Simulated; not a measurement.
# Na on Pt(100): change of the work function, part 2 of 4

Wanted: Δφ(θ) for Na/Pt(100), starting from the hollow site.

Plane-wave DFT, PBE, built-in PAW.

So far, work function, upper face (eV): step 2 (the clean slab) 5.66.

## 3. The covered slab, k-mesh 4×4×1, coverage 0.111 ML

System of this step: Na/Pt(100). The cell holds 37 atoms: 36 Pt and 1 Na. Its edges and angles: a = 8.316 Å, b = 8.316 Å, c = 26.354 Å, α = 90.0°, β = 90.0°, γ = 90.0°. Vacuum lies along c.

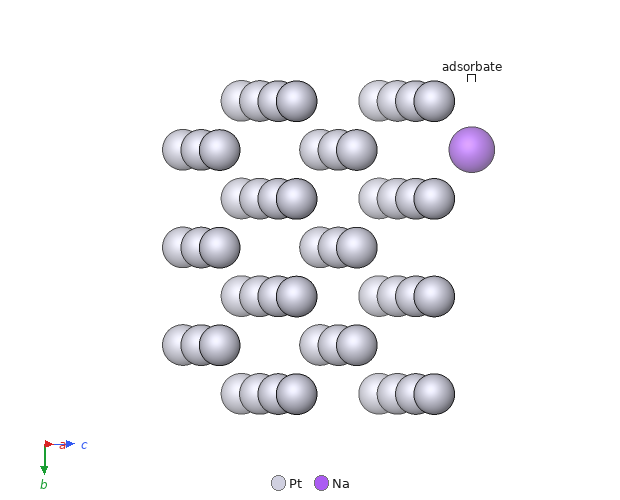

The cell of this step (platinum light grey, sodium purple). Some periodic images of atoms are drawn too.

The clean slab as it ended is repeated in the plane and the adsorbate is set on one face; the cell's size fixes the coverage, and the k-mesh shrinks with it to keep the sampling density about even. Adsorbate and upper layers relax, since the dipole depends on the height.

input.yaml reads:

```yaml
crystal:
  lattice:
    - [8.3155757469, 0.0, 0.0]
    - [0.0, 8.3155757469, 0.0]
    - [0.0, 0.0, 26.3539094495]
  atoms:
    - { symbol: Pt, position: [0.1666666667, 0.1666666667, 0.3415053094] }
    - { symbol: Pt, position: [0.0, 0.0, 0.4158775767] }
    - { symbol: Pt, position: [0.1666666667, 0.1666666667, 0.4919595813] }
    - { symbol: Pt, position: [0.0, 0.0, 0.5668416639] }
    - { symbol: Pt, position: [0.1666666667, 0.5, 0.3415053094] }
    - { symbol: Pt, position: [0.0, 0.3333333333, 0.4158775767] }
    - { symbol: Pt, position: [0.1666666667, 0.5, 0.4919595813] }
    - { symbol: Pt, position: [0.0, 0.3333333333, 0.5668416639] }
    - { symbol: Pt, position: [0.1666666667, 0.8333333333, 0.3415053094] }
    - { symbol: Pt, position: [0.0, 0.6666666667, 0.4158775767] }
    - { symbol: Pt, position: [0.1666666667, 0.8333333333, 0.4919595813] }
    - { symbol: Pt, position: [0.0, 0.6666666667, 0.5668416639] }
    - { symbol: Pt, position: [0.5, 0.1666666667, 0.3415053094] }
    - { symbol: Pt, position: [0.3333333333, 0.0, 0.4158775767] }
    - { symbol: Pt, position: [0.5, 0.1666666667, 0.4919595813] }
    - { symbol: Pt, position: [0.3333333333, 0.0, 0.5668416639] }
    - { symbol: Pt, position: [0.5, 0.5, 0.3415053094] }
    - { symbol: Pt, position: [0.3333333333, 0.3333333333, 0.4158775767] }
    - { symbol: Pt, position: [0.5, 0.5, 0.4919595813] }
    - { symbol: Pt, position: [0.3333333333, 0.3333333333, 0.5668416639] }
    - { symbol: Pt, position: [0.5, 0.8333333333, 0.3415053094] }
    - { symbol: Pt, position: [0.3333333333, 0.6666666667, 0.4158775767] }
    - { symbol: Pt, position: [0.5, 0.8333333333, 0.4919595813] }
    - { symbol: Pt, position: [0.3333333333, 0.6666666667, 0.5668416639] }
    - { symbol: Pt, position: [0.8333333333, 0.1666666667, 0.3415053094] }
    - { symbol: Pt, position: [0.6666666667, 0.0, 0.4158775767] }
    - { symbol: Pt, position: [0.8333333333, 0.1666666667, 0.4919595813] }
    - { symbol: Pt, position: [0.6666666667, 0.0, 0.5668416639] }
    - { symbol: Pt, position: [0.8333333333, 0.5, 0.3415053094] }
    - { symbol: Pt, position: [0.6666666667, 0.3333333333, 0.4158775767] }
    - { symbol: Pt, position: [0.8333333333, 0.5, 0.4919595813] }
    - { symbol: Pt, position: [0.6666666667, 0.3333333333, 0.5668416639] }
    - { symbol: Pt, position: [0.8333333333, 0.8333333333, 0.3415053094] }
    - { symbol: Pt, position: [0.6666666667, 0.6666666667, 0.4158775767] }
    - { symbol: Pt, position: [0.8333333333, 0.8333333333, 0.4919595813] }
    - { symbol: Pt, position: [0.6666666667, 0.6666666667, 0.5668416639] }
    - { symbol: Na, position: [0.1666666667, 0.1666666667, 0.6584946906] }
kpoints:
  mp_grid: { grid: [4, 4, 1] }
hamiltonian:
  xc: pbe
scf:
  occupations: { method: fermi_dirac, width: 0.1 }
  convergence: { dr2_threshold: 1.0e-08 }
efield:
  axis: 3
  dipole_correction: true
  ramp_position: 0.97
  ramp_width: 0.06
relax:
  f_tol: 0.02
  max_steps: 60
  constraints:
    - { sites: [0, 1, 4, 5, 8, 9, 12, 13, 16, 17, 20, 21, 24, 25, 28, 29, 32, 33] }
output:
  write_potential: true
  write_density: true
  volumetric_format: npy
```

The run is started by

```console
$ dft run input.yaml --threads 4 --pin off --max-ram 16384MiB --backend cpu --events-out ev --progress --plain --runs-dir out
```

Numbers of over 12 decimals in the logs are rounded to 6 here.

What it wrote:

```text
[...]
Crystal: 37 atoms, lattice volume = 1822.341 Å³
Basis set: ecut = 420 eV, 35553 PW (Γ), exchange–correlation on 120×120×360 points (8 copies of the dense FFT grid, shifted against one another)
Bands: 395, of which v1, the nominal top of the filled ones, is band 329 counted from 1 (328 counted from 0)
Symmetry: 8 space group operations
[...]
k-points: 6 of 16
[...]
SCF iter   1: F=—  HF=-452302.465227 eV  |F-HF|=—  |Δ(HF+E_count)|=         —  Δρ=8.40e-3  dr2=1.26e1  ethr=1.77e-3  p=0.662 e·Å  D=6.57e-2 V/Å  ΔV_dip=-1.73 eV  dr2_dipole=2.77e0  V_vac-E_F(+/−)=3.41/5.14 eV  ⟨swp⟩=7.3  Hψ=9380  notcnv=0  defer=149
[...]
SCF iter  13: F=-452302.158571 eV  HF=-452302.158571 eV  |F-HF|=2.03e-8  |Δ(HF+E_count)|=   4.60e-8  Δρ=3.10e-7  dr2=4.08e-9  ethr=1.52e-12  p=0.815 e·Å  D=8.09e-2 V/Å  ΔV_dip=-2.13 eV  dr2_dipole=1.83e-14  V_vac-E_F(+/−)=3.53/5.66 eV  ⟨swp⟩=8.0  Hψ=13597  notcnv=0
SCF 1 converged in 13 iterations: F = -452302.158571 eV  dr2 = 4.08e-9
[...]
relax step   1: F+E_penalty+E_count = -452302.15857097 eV  Δ(F+E_penalty+E_count) = +0.000e0 eV  max|allowed force component| = 3.892e-1 eV/Å  Δτ_max = 0.0000 Å  (13 SCF iters, accepted)
[...]
SCF iter  11: F=-452302.182650 eV  HF=-452302.182650 eV  |F-HF|=1.10e-8  |Δ(HF+E_count)|=   2.92e-8  Δρ=2.20e-7  dr2=1.91e-9  ethr=1.52e-12  p=0.764 e·Å  D=7.58e-2 V/Å  ΔV_dip=-2.00 eV  dr2_dipole=1.11e-13  V_vac-E_F(+/−)=3.67/5.67 eV  ⟨swp⟩=8.3  Hψ=13767  notcnv=0
SCF 2 converged in 11 iterations: F = -452302.182650 eV  dr2 = 1.91e-9
[...]
relax step   2: F+E_penalty+E_count = -452302.18264992 eV  Δ(F+E_penalty+E_count) = -2.408e-2 eV  max|allowed force component| = 1.878e-1 eV/Å  Δτ_max = 0.0668 Å  (11 SCF iters, accepted)
SCF iter   1: F=—  HF=-452302.189751 eV  |F-HF|=—  |Δ(HF+E_count)|=         —  Δρ=7.10e-4  dr2=1.56e-2  ethr=3.31e-4  p=0.764 e·Å  D=7.58e-2 V/Å  ΔV_dip=-2.00 eV  dr2_dipole=1.81e-5  V_vac-E_F(+/−)=3.67/5.66 eV  ⟨swp⟩=6.2  Hψ=5484  notcnv=0  defer=100
[...]
SCF iter  11: F=-452302.190938 eV  HF=-452302.190938 eV  |F-HF|=1.33e-8  |Δ(HF+E_count)|=   3.32e-8  Δρ=1.89e-7  dr2=1.33e-9  ethr=1.52e-12  p=0.722 e·Å  D=7.17e-2 V/Å  ΔV_dip=-1.89 eV  dr2_dipole=1.34e-11  V_vac-E_F(+/−)=3.77/5.66 eV  ⟨swp⟩=8.8  Hψ=13907  notcnv=0
SCF 3 converged in 11 iterations: F = -452302.190938 eV  dr2 = 1.33e-9
relax step   3: F+E_penalty+E_count = -452302.19093761 eV  Δ(F+E_penalty+E_count) = -8.288e-3 eV  max|allowed force component| = 3.513e-2 eV/Å  Δτ_max = 0.0879 Å  (11 SCF iters, accepted)
SCF iter   1: F=—  HF=-452302.192489 eV  |F-HF|=—  |Δ(HF+E_count)|=         —  Δρ=1.02e-4  dr2=6.01e-4  ethr=6.51e-7  p=0.722 e·Å  D=7.17e-2 V/Å  ΔV_dip=-1.89 eV  dr2_dipole=1.87e-4  V_vac-E_F(+/−)=3.77/5.66 eV  ⟨swp⟩=5.3  Hψ=5695  notcnv=0  defer=105
[...]
SCF iter   8: F=-452302.191235 eV  HF=-452302.191235 eV  |F-HF|=2.11e-8  |Δ(HF+E_count)|=   5.34e-8  Δρ=3.08e-7  dr2=5.02e-9  ethr=1.52e-12  p=0.730 e·Å  D=7.25e-2 V/Å  ΔV_dip=-1.91 eV  dr2_dipole=9.43e-11  V_vac-E_F(+/−)=3.76/5.67 eV  ⟨swp⟩=9.0  Hψ=14689  notcnv=0
SCF 4 converged in 8 iterations: F = -452302.191235 eV  dr2 = 5.02e-9
relax step   4: F+E_penalty+E_count = -452302.19123468 eV  Δ(F+E_penalty+E_count) = -2.971e-4 eV  max|allowed force component| = 2.985e-3 eV/Å  Δτ_max = 0.0151 Å  (8 SCF iters, accepted)
NSCF: frozen V_eff on 6 k-points
the search or the solves at the SCF's close seem to have found levels that the self-consistency loop had missed (the run counts 3). By its estimate they hold under 1e-12 electrons; where the run keeps them, the occupations were computed again with them
[...]
SCF converged after 8 iterations
Free energy (F): -452302.191235 eV
[...]
Internal energy: -452300.142702 eV  (E = F + TS)
E sigma→0 (E₀):  -452301.166968 eV
Entropy (-TS):   -2.048532 eV (-55.366 meV/atom)
Fermi energy:    3.701614 eV
Dipole field:    D = 0.072459 V/Å  (p = 0.729726 e·Å, saw-weighted, corrected)
Work function:   Φ+ = 3.7555 eV   Φ− = 5.6651 eV
[...]
--- Forces (eV/Å), atoms counted from 1 ---
  atom   1  Pt    -0.00000000     0.00000000    -0.08436619
  atom   2  Pt     0.00392476     0.00392476     0.12086726
  atom   3  Pt    -0.00000000     0.00000000    -0.00120126
  atom   4  Pt     0.00272378     0.00272378     0.00294460
  atom   5  Pt     0.00000000     0.00302695    -0.08980074
  atom   6  Pt     0.00392476    -0.00392476     0.12086726
  atom   7  Pt     0.00000000    -0.00009154    -0.00015966
  atom   8  Pt     0.00272378    -0.00272378     0.00294460
  atom   9  Pt     0.00000000    -0.00302695    -0.08980074
  atom  10  Pt    -0.00793490     0.00000000     0.08653218
  atom  11  Pt     0.00000000     0.00009154    -0.00015966
  atom  12  Pt    -0.00072673     0.00000000    -0.00099889
  atom  13  Pt     0.00302695     0.00000000    -0.08980074
  atom  14  Pt    -0.00392476     0.00392476     0.12086726
  atom  15  Pt    -0.00009154     0.00000000    -0.00015966
  atom  16  Pt    -0.00272378     0.00272378     0.00294460
  atom  17  Pt     0.00293700     0.00293700    -0.09556549
  atom  18  Pt    -0.00392476    -0.00392476     0.12086726
  atom  19  Pt    -0.00062097    -0.00062097    -0.00018670
  atom  20  Pt    -0.00272378    -0.00272378     0.00294460
  atom  21  Pt     0.00293700    -0.00293700    -0.09556549
  atom  22  Pt     0.00793490     0.00000000     0.08653218
  atom  23  Pt    -0.00062097     0.00062097    -0.00018670
  atom  24  Pt     0.00072673     0.00000000    -0.00099889
  atom  25  Pt    -0.00302695     0.00000000    -0.08980074
  atom  26  Pt     0.00000000    -0.00793490     0.08653218
  atom  27  Pt     0.00009154     0.00000000    -0.00015966
  atom  28  Pt     0.00000000    -0.00072673    -0.00099889
  atom  29  Pt    -0.00293700     0.00293700    -0.09556549
  atom  30  Pt     0.00000000     0.00793490     0.08653218
  atom  31  Pt     0.00062097    -0.00062097    -0.00018670
  atom  32  Pt     0.00000000     0.00072673    -0.00099889
  atom  33  Pt    -0.00293700    -0.00293700    -0.09556549
  atom  34  Pt     0.00000000     0.00000000    -0.00629060
  atom  35  Pt     0.00062097     0.00062097    -0.00018670
  atom  36  Pt    -0.00000000     0.00000000     0.00029476
  atom  37  Na     0.00000000     0.00000000    -0.00298460
  max |Σ_I F_I| component: 1.77e-5 eV/Å
--- Band table (eV; the first three rows and the last of 6) ---
  k-point 0: bands = [... 325 lower, 3.3678, 3.3717, 3.6294, 3.6349, 3.6365, 3.6365, 3.6789, 3.6866, ... 62 higher]
  k-point 1: bands = [... 325 lower, 3.6191, 3.6276, 3.6800, 3.6812, 3.7050, 3.7103, 3.7260, 3.7323, ... 62 higher]
  k-point 2: bands = [... 325 lower, 3.6302, 3.6699, 3.6776, 3.6995, 3.7025, 3.7056, 3.7133, 3.8546, ... 62 higher]
  k-point 5: bands = [... 325 lower, 3.7246, 3.7280, 3.7284, 3.8586, 3.8586, 3.8642, 3.8666, 4.2176, ... 62 higher]
--- Relaxed structure (4 steps of the walk, 4 accepted, 0 SCFs on fresh bases) ---
  F+E_penalty+E_count = -452302.19123468 eV   max|allowed force component| = 2.985e-3 eV/Å
  atoms:
    - { symbol: Pt, position: [0.166667, 0.166667, 0.3415053094] }
    - { symbol: Pt, position: [1.6666659794015235e-11, 1.6666659794015235e-11, 0.4158775767] }
    - { symbol: Pt, position: [0.166667, 0.166667, 0.492298] }
    - { symbol: Pt, position: [-0.000765079, -0.000765079, 0.567298] }
    - { symbol: Pt, position: [0.166667, 0.500000, 0.3415053094] }
    - { symbol: Pt, position: [1.6666659794015235e-11, 0.333333, 0.4158775767] }
    - { symbol: Pt, position: [0.166667, 0.500055, 0.492127] }
    - { symbol: Pt, position: [-0.000765079, 0.334098, 0.567298] }
    - { symbol: Pt, position: [0.166667, 0.833333, 0.3415053094] }
    - { symbol: Pt, position: [1.6666659794015235e-11, 0.666667, 0.4158775767] }
    - { symbol: Pt, position: [0.166667, 0.833278, 0.492127] }
    - { symbol: Pt, position: [-0.000154269, 0.666667, 0.567179] }
    - { symbol: Pt, position: [0.500000, 0.166667, 0.3415053094] }
    - { symbol: Pt, position: [0.333333, 1.6666659794015235e-11, 0.4158775767] }
    - { symbol: Pt, position: [0.500055, 0.166667, 0.492127] }
    - { symbol: Pt, position: [0.334098, -0.000765079, 0.567298] }
    - { symbol: Pt, position: [0.500000, 0.500000, 0.3415053094] }
    - { symbol: Pt, position: [0.333333, 0.333333, 0.4158775767] }
    - { symbol: Pt, position: [0.500159, 0.500159, 0.492023] }
    - { symbol: Pt, position: [0.334098, 0.334098, 0.567298] }
    - { symbol: Pt, position: [0.500000, 0.833333, 0.3415053094] }
    - { symbol: Pt, position: [0.333333, 0.666667, 0.4158775767] }
    - { symbol: Pt, position: [0.500159, 0.833174, 0.492023] }
    - { symbol: Pt, position: [0.333488, 0.666667, 0.567179] }
    - { symbol: Pt, position: [0.833333, 0.166667, 0.3415053094] }
    - { symbol: Pt, position: [0.666667, 1.6666659794015235e-11, 0.4158775767] }
    - { symbol: Pt, position: [0.833278, 0.166667, 0.492127] }
    - { symbol: Pt, position: [0.666667, -0.000154269, 0.567179] }
    - { symbol: Pt, position: [0.833333, 0.500000, 0.3415053094] }
    - { symbol: Pt, position: [0.666667, 0.333333, 0.4158775767] }
    - { symbol: Pt, position: [0.833174, 0.500159, 0.492023] }
    - { symbol: Pt, position: [0.666667, 0.333488, 0.567179] }
    - { symbol: Pt, position: [0.833333, 0.833333, 0.3415053094] }
    - { symbol: Pt, position: [0.666667, 0.666667, 0.4158775767] }
    - { symbol: Pt, position: [0.833174, 0.833174, 0.492023] }
    - { symbol: Pt, position: [0.666667, 0.666667, 0.567138] }
    - { symbol: Na, position: [0.166667, 0.166667, 0.653200] }
```

Run time: 14 min. Hardware: 4 threads of Arm Neoverse V1, shared host; peak memory 12 GiB.

The steps of the relaxation:

| step | energy less that of the first step (eV) | largest force component (eV/Å) |
| --- | --- | --- |
| 1 | 0.0000 | 0.3892 |
| 2 | -0.0241 | 0.1878 |
| 3 | -0.0324 | 0.0351 |
| 4 | -0.0327 | 0.0030 |

The run keeps the 8 symmetry operations that it works with, so distortions that break them were not tested.

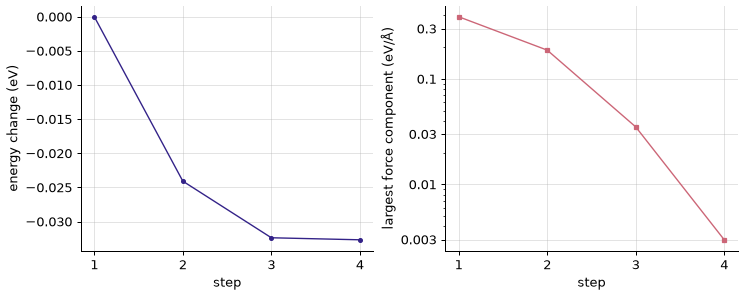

Energy and largest force along the relaxation.

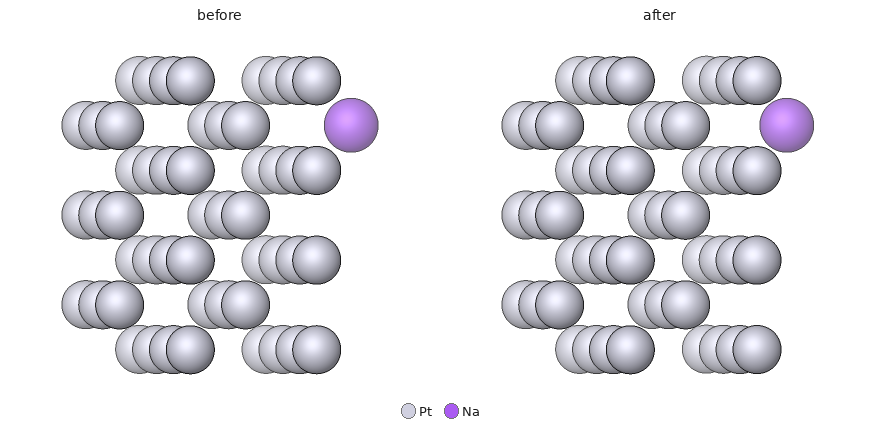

The structure before and after the relaxation, drawn at the same scale.

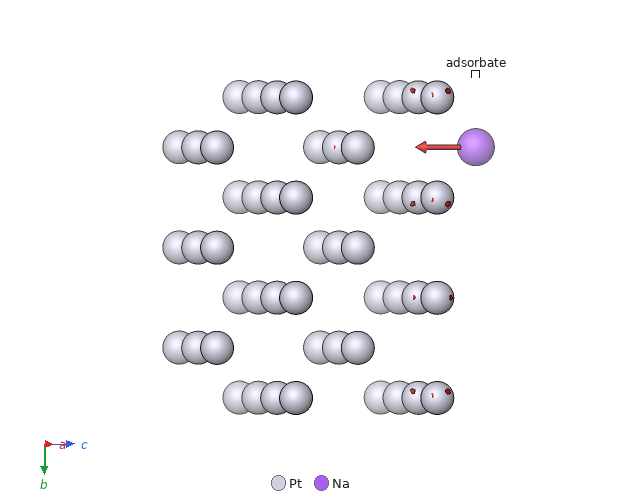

Displacements in the relaxation, exaggerated; the longest in the cell stands for 0.14 Å. Some periodic images of atoms are drawn too.

The atoms that moved most (Å):

| atom | dx | dy | dz | length |
| --- | --- | --- | --- | --- |
| Na37 | 0.000 | 0.000 | -0.140 | 0.140 |
| Pt4 | -0.006 | -0.006 | 0.012 | 0.015 |
| Pt16 | 0.006 | -0.006 | 0.012 | 0.015 |
| Pt8 | -0.006 | 0.006 | 0.012 | 0.015 |
| Pt20 | 0.006 | 0.006 | 0.012 | 0.015 |
| Pt28 | 0.000 | -0.001 | 0.009 | 0.009 |
| Pt12 | -0.001 | 0.000 | 0.009 | 0.009 |
| Pt24 | 0.001 | 0.000 | 0.009 | 0.009 |

The relaxed structure:

```
Pt Na
1.0
     8.31558    0.00000    0.00000
     0.00000    8.31558    0.00000
     0.00000    0.00000   26.35391
Pt Na
36 1
Direct
  0.16667 0.16667 0.34151
  0.00000 0.00000 0.41588
  0.16667 0.16667 0.49230
  0.99923 0.99923 0.56730
  0.16667 0.50000 0.34151
  0.00000 0.33333 0.41588
  0.16667 0.50006 0.49213
  0.99923 0.33410 0.56730
  0.16667 0.83333 0.34151
  0.00000 0.66667 0.41588
  0.16667 0.83328 0.49213
  0.99985 0.66667 0.56718
  0.50000 0.16667 0.34151
  0.33333 0.00000 0.41588
  0.50006 0.16667 0.49213
  0.33410 0.99923 0.56730
  0.50000 0.50000 0.34151
  0.33333 0.33333 0.41588
  0.50016 0.50016 0.49202
  0.33410 0.33410 0.56730
  0.50000 0.83333 0.34151
  0.33333 0.66667 0.41588
  0.50016 0.83317 0.49202
  0.33349 0.66667 0.56718
  0.83333 0.16667 0.34151
  0.66667 0.00000 0.41588
  0.83328 0.16667 0.49213
  0.66667 0.99985 0.56718
  0.83333 0.50000 0.34151
  0.66667 0.33333 0.41588
  0.83317 0.50016 0.49202
  0.66667 0.33349 0.56718
  0.83333 0.83333 0.34151
  0.66667 0.66667 0.41588
  0.83317 0.83317 0.49202
  0.66667 0.66667 0.56714
  0.16667 0.16667 0.65320
```

This step gave:

```
energy at zero smearing        : -452301.1670 eV
work function, upper face      : 3.756 eV
work function, lower face      : 5.665 eV
dipole along the normal        : 0.7297 e·Å
step between the vacuum levels : -1.910 eV
```

Running mean over 1.96 Å of the planar mean; the ramp of the sawtooth is left out. The electron's electrostatic potential energy less the Fermi level by z:

| z (Å) | electron's electrostatic potential energy less the Fermi level (eV) |
| --- | --- |
| 4 | 5.66 |
| 6 | 5.62 |
| 8 | -3.02 |
| 10 | -12.0 |
| 12 | -11.6 |
| 14 | -11.7 |
| 16 | -2.82 |
| 18 | 3.50 |
| 20 | 3.75 |
| 22 | 3.76 |

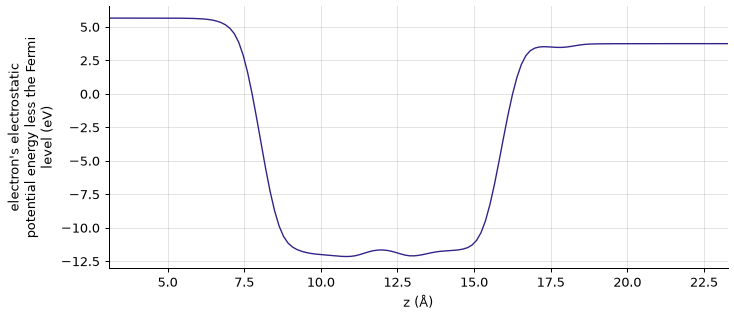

Electron's electrostatic potential energy less the Fermi level, plotted against z.

The relaxation took 4 steps and lowered the energy by 0.033 eV; the largest force on the free atoms ends at 0.0030 eV/Å.

The covered face has 3.76 eV, -1.90 eV against the clean one; the bare back face has moved by +0.01 eV, a measure of how thin the slab is.

[end of part 2 of 4]

[Logs are printed without paths, hosts, clocks, repeated set-up lines and the standing remarks that a program may print on its own settings, such as how far it seeks lower states.]

[Hosts, paths, dates, database ids (printed as entryN), source tags and the programs' standing remarks are cut or masked in the printed files.]

[Maps of the electrostatic potential energy from the program leave out the sawtooth potential of an applied field or a dipole correction, so their vacuum need not be flat; planar profiles and work functions include it.]
